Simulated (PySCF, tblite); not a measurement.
# C5H11BrGeSi: geometry, infrared bands and NMR shifts

Aim: predict the infrared bands and NMR shifts of C5H11BrGeSi (`C[SiH2][C@@]1(Br)C=C[C@H]1[GeH3]`).

Computed with tblite 0.8.0 and PySCF 2.14.0, with density-fitted response routines of our own, on a single molecule in the gas phase. Atoms are numbered from 0 throughout.

## (1) The molecule as given

19 atoms, charge 0, multiplicity 1; geometry from: force field or distance geometry start.

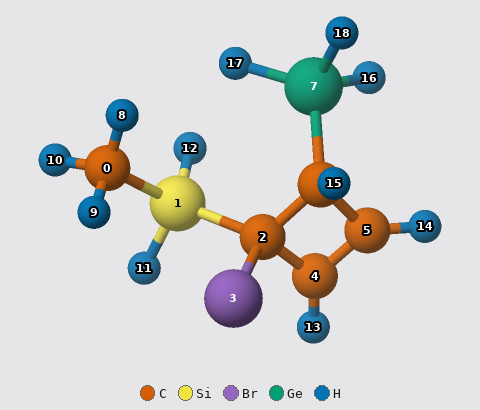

The starting geometry (carbon orange, silicon yellow, bromine purple, germanium teal, hydrogen blue), atoms numbered; sticks join atoms by distance.

## (2) Relaxing the molecule with GFN2-xTB

Job settings and geometry (Å):

```
{"job": {"kind": "relax", "xc": "GFN2-xTB", "basis": "xTB"}, "charge": 0, "multiplicity": 1}
C     -2.454000     0.085900     1.004100
Si    -1.241300     0.721900    -0.261100
C     -0.045600    -0.590600    -0.840100
Br    -1.057000    -2.221500    -1.225100
C      0.780600    -0.273000    -1.962500
C      1.876000    -0.459800    -1.310900
C      1.172100    -0.801200    -0.081900
Ge     1.630400     0.487500     1.305200
H     -2.008200    -0.131500     1.995400
H     -3.000200    -0.794200     0.576400
H     -3.239100     0.886500     1.127100
H     -2.045400     1.096000    -1.440300
H     -0.619800     1.931100     0.248300
H      0.591600     0.022700    -3.018700
H      2.935600    -0.378700    -1.566700
H      1.258700    -1.863200     0.268500
H      2.794800     1.400500     0.838200
H      0.434900     1.260400     1.855700
H      2.226200    -0.369600     2.480900
```

Started as:

```bash
$ OMP_NUM_THREADS=1 python probes_run.py task.json out
```

This one command runs all jobs of the session in turn.

The log of the run:

```text
step      E/eV     max force
  0    -651.57092    4.751
  1    -651.87868    4.132
  2    -652.10071    0.831
  3    -652.17239    0.635
  4    -652.23166    0.579
  5    -652.27353    0.652
  6    -652.31791    0.493
  7    -652.34393    0.384
  8    -652.36068    0.309
  9    -652.37375    0.401
 10    -652.38688    0.419
 11    -652.39785    0.283
 12    -652.40706    0.260
 13    -652.41348    0.186
 14    -652.41814    0.179
 15    -652.42229    0.142
 16    -652.42591    0.159
 17    -652.42929    0.154
 18    -652.43264    0.126
 19    -652.43576    0.141
 20    -652.43862    0.130
 21    -652.44156    0.143
 22    -652.44464    0.120
 23    -652.44742    0.118
 24    -652.44963    0.086
 25    -652.45138    0.107
 26    -652.45300    0.108
 27    -652.45454    0.098
 28    -652.45583    0.074
 29    -652.45689    0.071
 30    -652.45795    0.071
 31    -652.45923    0.102
 32    -652.46067    0.106
 33    -652.46192    0.074
 34    -652.46284    0.077
 35    -652.46367    0.075
 36    -652.46468    0.099
 37    -652.46585    0.101
 38    -652.46693    0.084
 39    -652.46788    0.097
 40    -652.46904    0.097
 41    -652.47073    0.126
 42    -652.47297    0.149
 43    -652.47520    0.122
 44    -652.47681    0.083
 45    -652.47791    0.080
 46    -652.47897    0.090
 47    -652.48013    0.111
 48    -652.48116    0.102
 49    -652.48204    0.087
 50    -652.48279    0.085
 51    -652.48337    0.053
 52    -652.48371    0.038
 53    -652.48390    0.034
 54    -652.48408    0.037
 55    -652.48436    0.044
 56    -652.48470    0.052
 57    -652.48503    0.048
 58    -652.48529    0.041
 59    -652.48553    0.033
 60    -652.48578    0.040
 61    -652.48603    0.041
 62    -652.48627    0.035
 63    -652.48648    0.037
 64    -652.48675    0.047
 65    -652.48710    0.053
 66    -652.48752    0.061
 67    -652.48795    0.050
 68    -652.48835    0.047
 69    -652.48874    0.038
 70    -652.48917    0.047
 71    -652.48976    0.074
 72    -652.49075    0.074
 73    -652.49221    0.072
 74    -652.49373    0.078
 75    -652.49486    0.060
 76    -652.49566    0.080
 77    -652.49650    0.094
 78    -652.49792    0.113
 79    -652.50282    0.170
 80    -652.50518    0.148
 81    -652.50716    0.144
 82    -652.50808    0.146
 83    -652.50959    0.083
 84    -652.51069    0.068
 85    -652.51164    0.070
 86    -652.51231    0.064
 87    -652.51286    0.054
 88    -652.51352    0.056
 89    -652.51437    0.056
 90    -652.51519    0.046
 91    -652.51577    0.044
 92    -652.51611    0.057
 93    -652.51647    0.042
 94    -652.51684    0.042
 95    -652.51733    0.044
 96    -652.51781    0.045
 97    -652.51836    0.053
 98    -652.51895    0.047
 99    -652.51956    0.041
100    -652.51993    0.029
101    -652.52012    0.034
102    -652.52028    0.035
103    -652.52049    0.036
104    -652.52084    0.042
105    -652.52128    0.046
106    -652.52171    0.050
107    -652.52190    0.043
108    -652.52220    0.029
109    -652.52248    0.040
110    -652.52275    0.045
111    -652.52299    0.053
112    -652.52323    0.064
113    -652.52336    0.043
114    -652.52370    0.026
115    -652.52390    0.020
116    -652.52404    0.028
117    -652.52415    0.021
118    -652.52430    0.025
119    -652.52447    0.032
120    -652.52468    0.034
121    -652.52486    0.030
122    -652.52498    0.026
123    -652.52511    0.026
124    -652.52528    0.029
125    -652.52552    0.037
126    -652.52582    0.038
127    -652.52618    0.051
128    -652.52658    0.056
129    -652.52705    0.058
130    -652.52655    0.090
131    -652.52798    0.055
132    -652.52848    0.047
133    -652.52958    0.057
134    -652.52984    0.050
135    -652.53027    0.040
136    -652.53095    0.043
137    -652.53140    0.047
138    -652.53186    0.048
139    -652.53223    0.035
140    -652.53244    0.030
141    -652.53261    0.036
142    -652.53279    0.035
143    -652.53299    0.031
144    -652.53320    0.033
145    -652.53335    0.025
146    -652.53345    0.020
147    -652.53354    0.023
148    -652.53363    0.021
149    -652.53373    0.018
150    -652.53381    0.019
151    -652.53388    0.019
152    -652.53396    0.018
153    -652.53405    0.024
154    -652.53416    0.024
155    -652.53426    0.022
156    -652.53435    0.022
157    -652.53444    0.020
158    -652.53457    0.033
159    -652.53474    0.043
160    -652.53493    0.043
161    -652.53513    0.031
162    -652.53531    0.029
163    -652.53555    0.034
164    -652.53577    0.036
165    -652.53606    0.030
166    -652.53629    0.039
167    -652.53650    0.041
168    -652.53665    0.031
169    -652.53677    0.016
170    -652.53682    0.020
171    -652.53690    0.025
172    -652.53698    0.022
173    -652.53707    0.015
174    -652.53714    0.016
175    -652.53720    0.018
176    -652.53726    0.019
177    -652.53732    0.019
178    -652.53736    0.016
179    -652.53739    0.017
180    -652.53742    0.011
181    -652.53744    0.010
182    -652.53746    0.010
183    -652.53747    0.009
184    -652.53749    0.006
```

The steps of the relaxation: (not every step is listed)

| step | energy from step 0 (eV) | largest force (eV/Å) |
| --- | --- | --- |
| 0 | 0.0000 | 4.7506 |
| 1 | -0.3078 | 4.1317 |
| 2 | -0.5298 | 0.8314 |
| 3 | -0.6015 | 0.6348 |
| 4 | -0.6607 | 0.5788 |
| 5 | -0.7026 | 0.6523 |
| 6 | -0.7470 | 0.4934 |
| 7 | -0.7730 | 0.3845 |
| 8 | -0.7898 | 0.3094 |
| 25 | -0.8805 | 0.1073 |
| 42 | -0.9021 | 0.1485 |
| 59 | -0.9146 | 0.0335 |
| 76 | -0.9247 | 0.0804 |
| 93 | -0.9456 | 0.0421 |
| 110 | -0.9518 | 0.0453 |
| 127 | -0.9553 | 0.0508 |
| 144 | -0.9623 | 0.0334 |
| 161 | -0.9642 | 0.0311 |
| 178 | -0.9664 | 0.0156 |
| 179 | -0.9665 | 0.0166 |
| 180 | -0.9665 | 0.0114 |
| 181 | -0.9665 | 0.0105 |
| 182 | -0.9665 | 0.0105 |
| 183 | -0.9665 | 0.0095 |
| 184 | -0.9666 | 0.0062 |

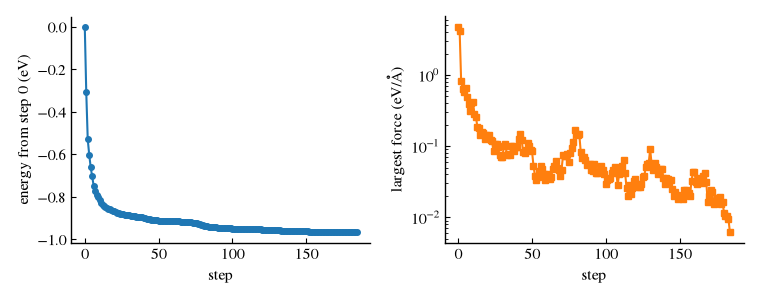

Energy and largest force along the relaxation.

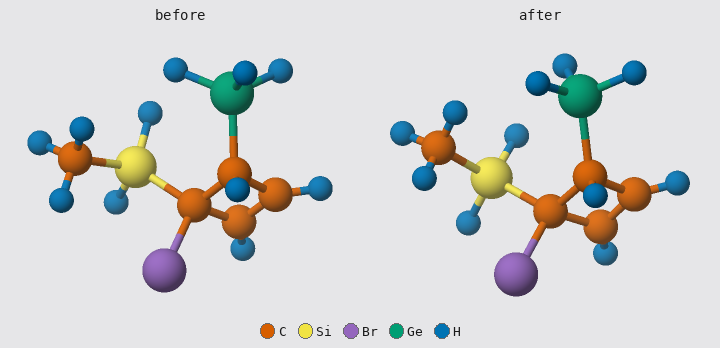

The geometry before (left) and after (right).

Distances of close pairs at the start and the end, largest changes first:

| bond | before (Å) | after (Å) | change (Å) |
| --- | --- | --- | --- |
| C2–C6 | 1.450 | 1.553 | +0.103 |
| Ge7–H18 | 1.572 | 1.497 | -0.075 |
| C2–C4 | 1.429 | 1.488 | +0.058 |
| Ge7–H16 | 1.552 | 1.494 | -0.058 |
| Si1–C2 | 1.868 | 1.914 | +0.046 |
| C5–C6 | 1.457 | 1.502 | +0.045 |
| C4–C5 | 1.288 | 1.332 | +0.044 |
| C0–H10 | 1.128 | 1.085 | -0.043 |

The next job starts from the end point, and lists it.

## (3) Infrared spectrum with GFN2-xTB

Job settings and geometry (Å):

```
{"job": {"kind": "ir", "xc": "GFN2-xTB", "basis": "xTB"}, "charge": 0, "multiplicity": 1}
C     -2.252331     0.443633     1.028498
Si    -1.356902     0.806607    -0.598628
C     -0.102728    -0.591183    -0.967535
Br    -1.195188    -2.228005    -1.250697
C      0.866150    -0.317265    -2.062672
C      1.932890    -0.454543    -1.276080
C      1.135248    -0.848862    -0.066459
Ge     1.462833     0.176151     1.589584
H     -1.577459     0.508251     1.879437
H     -2.696487    -0.548248     1.028646
H     -3.050157     1.162173     1.185400
H     -2.279499     0.802414    -1.737671
H     -0.606425     2.069384    -0.561250
H      0.707722    -0.060112    -3.094001
H      2.990625    -0.314146    -1.413062
H      1.247089    -1.910952     0.172902
H      1.162191     1.633365     1.454588
H      0.688424    -0.365894     2.749591
H      2.914201     0.046482     1.931949
```

The log of the run:

```text
mode    cm-1     km/mol
  1      62.0      1.06
  2      69.9      0.14
  3     101.7      0.16
  4     105.7      0.68
  5     125.4      0.23
  6     149.1      0.15
  7     173.5      0.06
  8     178.5      2.98
  9     219.3      1.35
 10     296.9      1.37
 11     326.9      1.65
 12     396.9      0.90
 13     455.8     42.21
 14     476.8     52.90
 15     516.3     68.25
 16     567.2     41.79
 17     599.9     84.52
 18     676.4     84.12
 19     754.9    130.12
 20     767.7    180.39
 21     778.3    174.22
 22     787.6    107.81
 23     792.6     92.42
 24     819.9      5.44
 25     824.8    100.73
 26     840.5    221.19
 27     853.1    118.09
 28     871.2    139.71
 29     904.6      2.12
 30    1004.8      5.84
 31    1023.1      3.82
 32    1044.3      1.28
 33    1114.3      8.54
 34    1177.8     29.43
 35    1191.3     11.19
 36    1235.7      2.60
 37    1366.7     26.18
 38    1462.8      0.47
 39    1474.1      0.54
 40    1630.2      2.85
 41    1977.1    122.44
 42    2063.5    418.82
 43    2074.5    384.63
 44    2219.4    379.99
 45    2261.0    218.78
 46    2905.0     29.35
 47    3014.2     17.35
 48    3034.1     17.89
 49    3052.2     17.37
 50    3099.1     32.70
 51    3125.2     34.49
```

The strongest bands and the atoms that carry them (share of the mass-weighted mode):

| cm⁻¹ | km/mol | atoms |
| --- | --- | --- |
| 768 | 180.4 | C2 21 %, H18 11 %, H17 11 %, C6 10 % |
| 778 | 174.2 | H16 15 %, H17 11 %, C0 10 % |
| 840 | 221.2 | H10 34 %, H9 14 %, C0 13 % |
| 871 | 139.7 | H18 46 %, H17 28 %, H16 18 % |
| 2064 | 418.8 | H18 53 %, H17 46 % |
| 2074 | 384.6 | H16 71 %, H18 13 %, H17 13 % |
| 2219 | 380.0 | H12 94 % |
| 2261 | 218.8 | H11 95 % |

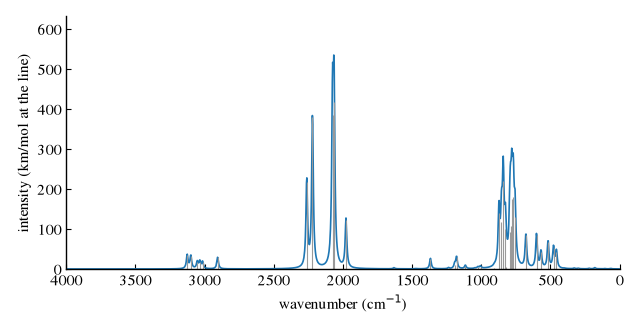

The infrared spectrum from these modes, unscaled. Lines are broadened to a width of 14 cm⁻¹ (Lorentzian).

## (4) Shielding tensors: PBE0/pcSseg-1

Settings changed since step 3:

```diff
@@ -1,2 +1,2 @@
-{"job": {"kind": "ir", "xc": "GFN2-xTB", "basis": "xTB"}, "charge": 0, "multiplicity": 1}
+{"job": {"kind": "nmr", "xc": "PBE0", "basis": "pcSseg-1"}, "charge": 0, "multiplicity": 1}
 C     -2.252331     0.443633     1.028498
```

Level: GIAO PBE0/pcSseg-1 NMR shielding, non-relativistic, gas phase.

The log of the run:

```text
coarse grid: 74256 points
cycle   1  E = -5136.2083422388  dE = -1.021e+00  |g| = 1.129e+00  |ddm| = 4.256e+00
cycle   2  E = -5136.1920662060  dE =  1.628e-02  |g| = 9.630e-01  |ddm| = 1.018e+00
cycle   3  E = -5136.2861679676  dE = -9.410e-02  |g| = 1.745e-01  |ddm| = 6.899e-01
cycle   4  E = -5136.2903844901  dE = -4.217e-03  |g| = 3.990e-02  |ddm| = 1.701e-01
cycle   5  E = -5136.2907291475  dE = -3.447e-04  |g| = 1.708e-02  |ddm| = 6.023e-02
cycle   6  E = -5136.2907963625  dE = -6.721e-05  |g| = 2.243e-03  |ddm| = 1.772e-02
cycle   7  E = -5136.2907971076  dE = -7.451e-07  |g| = 1.155e-03  |ddm| = 3.042e-03
final grid: 153176 points
cycle   8  E = -5136.2907565097  dE =  2.629e-07  |g| = 1.753e-03  |ddm| = 4.482e-03
cycle   9  E = -5136.2907553148  dE =  1.195e-06  |g| = 2.805e-03  |ddm| = 3.820e-03
cycle  10  E = -5136.2907572512  dE = -1.936e-06  |g| = 2.786e-04  |ddm| = 2.432e-03
cycle  11  E = -5136.2907572701  dE = -1.890e-08  |g| = 2.356e-05  |ddm| = 2.777e-04
cycle  12  E = -5136.2907572702  dE = -9.095e-11  |g| = 1.234e-05  |ddm| = 4.069e-05
converged SCF energy = -5136.2907572702

GIAO shielding tensors (ppm)
atom      isotropic    diamagn.    paramagn.     s11        s22        s33       span
  0 C      194.233     253.324     -59.091    190.101    192.814    199.784      9.683
  1 Si     381.372     879.183    -497.811    349.537    376.832    417.746     68.209
  2 C      122.381     245.588    -123.207     91.047    120.914    155.182     64.135
  3 Br    2044.158    3123.259   -1079.101   1442.021   1766.903   2923.550   1481.529
  4 C       35.333     253.324    -217.991    -60.054     30.034    136.020    196.074
  5 C       40.280     256.518    -216.237    -66.006     38.726    148.122    214.128
  6 C      137.131     247.794    -110.663    109.544    142.201    159.647     50.103
  7 Ge    1584.530    2755.751   -1171.220   1532.751   1542.824   1678.016    145.266
  8 H       31.235      31.989      -0.754     24.952     30.745     38.007     13.055
  9 H       30.828      30.277       0.551     25.281     30.637     36.566     11.285
 10 H       31.617      28.081       3.536     26.755     27.364     40.732     13.977
 11 H       27.362      29.169      -1.807     23.309     25.981     32.794      9.485
 12 H       27.206      29.345      -2.139     23.838     25.798     31.981      8.143
 13 H       25.273      32.322      -7.049     23.974     24.698     27.146      3.172
 14 H       25.253      32.457      -7.204     23.509     25.370     26.879      3.370
 15 H       28.121      31.064      -2.943     22.969     29.260     32.134      9.165
 16 H       28.128      29.433      -1.305     21.034     24.918     38.431     17.397
 17 H       27.934      29.723      -1.788     21.027     24.090     38.687     17.660
 18 H       28.217      29.177      -0.960     21.187     22.627     40.837     19.650
```

It took 1.7 min on 1 thread of Arm Neoverse V1, shared host; peak memory 1.1 GiB.

The references, computed at this level on geometries of the same kind, shield at (ppm): 1H TMS 31.72, 13C TMS 186.9, 29Si TMS 349.2, 73Ge GeMe4 1331, 79Br HBr 2622. Their shielding less the atom's gives the shift. The references are single molecules in the gas phase. Atoms listed in one row are averaged.

| atoms | environment | σ (ppm) | δ (ppm) |
| --- | --- | --- | --- |
| C4 | alkene CH | 35.3 | 151.6 |
| C5 | alkene CH | 40.3 | 146.6 |
| C2 | allylic fully substituted sp3 carbon bonded to Br and Si | 122.4 | 64.5 |
| C6 | allylic sp3 CH bonded to Ge | 137.1 | 49.8 |
| C0 | methyl carbon bonded to Si | 194.2 | -7.3 |
| H14 | hydrogen on an alkene CH | 25.25 | 6.46 |
| H13 | hydrogen on an alkene CH | 25.27 | 6.44 |
| H12 | hydrogen on a silicon bonded to 2 C | 27.21 | 4.51 |
| H11 | hydrogen on a silicon bonded to 2 C | 27.36 | 4.36 |
| H16, H17, H18 | hydrogen on a germanium bonded to C | 28.09 | 3.62 |
| H15 | hydrogen on an allylic sp3 CH bonded to Ge | 28.12 | 3.60 |
| H8, H9, H10 | hydrogen on a methyl carbon bonded to Si | 31.23 | 0.49 |
| Si1 | silicon bonded to 2 C, 2 H | 381.4 | -32.2 |
| Br3 | bromine bonded to C | 2044 | 578 |
| Ge7 | germanium bonded to C, 3 H | 1585 | -254 |

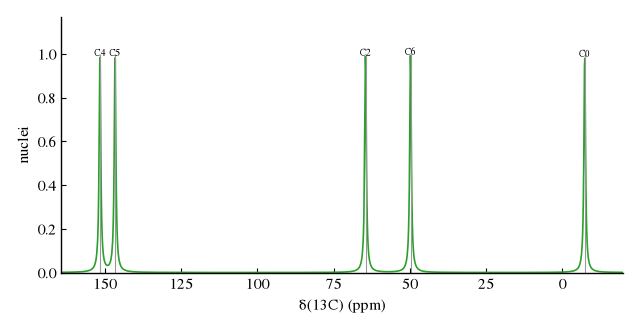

13C lines at the computed shifts, without couplings. Lines are broadened to a width of 0.64 ppm (Lorentzian).

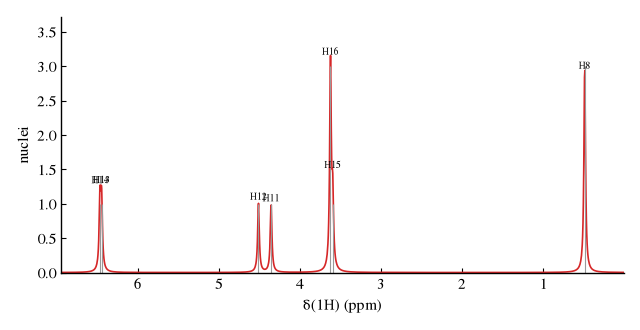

1H lines at the computed shifts, without couplings. Lines are broadened to a width of 0.02 ppm (Lorentzian).

The run also stored atomic charges by several schemes (e):

| atoms | Mulliken | IAO | Hirshfeld | ESP fit |
| --- | --- | --- | --- | --- |
| C0 | -0.63 | -0.71 | -0.21 | -0.69 |
| Si1 | 0.72 | 0.75 | 0.32 | 0.60 |
| C2 | -0.58 | -0.24 | -0.05 | -0.41 |
| Br3 | -0.11 | -0.10 | -0.05 | -0.06 |
| C4 | 0.06 | -0.15 | -0.06 | -0.16 |
| C5 | -0.06 | -0.13 | -0.04 | -0.19 |
| C6 | -0.33 | -0.33 | -0.11 | 0.13 |
| Ge7 | 0.25 | 0.45 | 0.30 | 0.14 |

ESP fit charges:

C0 -0.69; Si1 0.60; C2 -0.41; Br3 -0.06; C4 -0.16; C5 -0.19; C6 0.13; Ge7 0.14; H8 0.17; H9 0.17; H10 0.19; H11 -0.10; H12 -0.11; H13 0.20; H14 0.16; H15 0.09; H16 -0.02; H17 -0.04; H18 -0.05

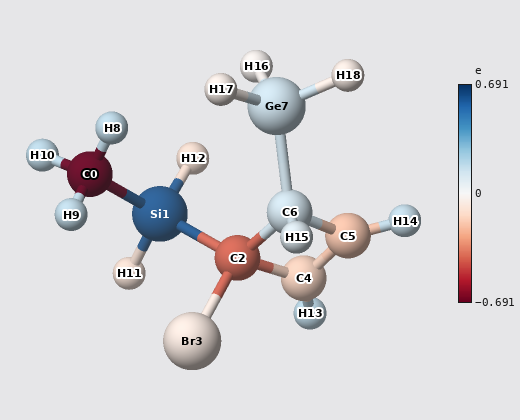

ESP fit charges, as colours on the atoms.

Mayer bond orders: C0–Si1 0.97, Si1–C2 0.74, C2–Br3 0.99, C2–C4 0.99, C4–C5 1.75, C5–C6 0.99, C6–Ge7 0.86, C6–C2 0.86.

Ring of atoms C2, C4, C5, C6: NICS(0) 0.8, NICS(1) -1.8, NICS(1)zz 1.3 ppm (means of both faces; NICS(1) differs between them: -3.4 and -0.2).

## (5) What came out

| quantity | value |
| --- | --- |
| strongest single infrared mode (GFN2-xTB) | 2064 cm⁻¹, 419 km/mol |
| zero-point energy (GFN2-xTB) | 81.5 kcal/mol |
| 13C shifts against TMS (PBE0/pcSseg-1) | 151.6, 146.6, 64.5, 49.8, -7.3 ppm |
| 1H shifts against TMS (PBE0/pcSseg-1, means over atoms taken as alike) | 6.46, 6.44, 4.51, 4.36, 3.62, 3.60, 0.49 ppm |
| 29Si shifts against TMS (PBE0/pcSseg-1) | -32.2 ppm |
| 79Br shifts against HBr (PBE0/pcSseg-1) | 578 ppm |
| 73Ge shifts against GeMe4 (PBE0/pcSseg-1) | -254 ppm |

**Reading.** Over 184 steps the energy fell by 0.967 eV; of the close pairs, C2–C6 changed most, 1.450 to 1.553 Å. All 51 modes are real, so the xTB geometry is a minimum. The strongest single mode, at 2064 cm⁻¹, moves mainly H18 and H17. GFN2-xTB is a fitted tight-binding method: band positions and strengths are rough. Its intensities can rank the bands wrongly. C2 stands next to heavy halogen, whose spin-orbit shielding this run leaves out, so the computed shift lies too far downfield, most of all for carbon beside Br or I. At PBE0/pcSseg-1: The widest tensor belongs to Br3: span 1482 ppm, with a paramagnetic part of -1079 ppm. Spin-orbit coupling is left out, which matters for shieldings and couplings at and beside the heavy atoms.
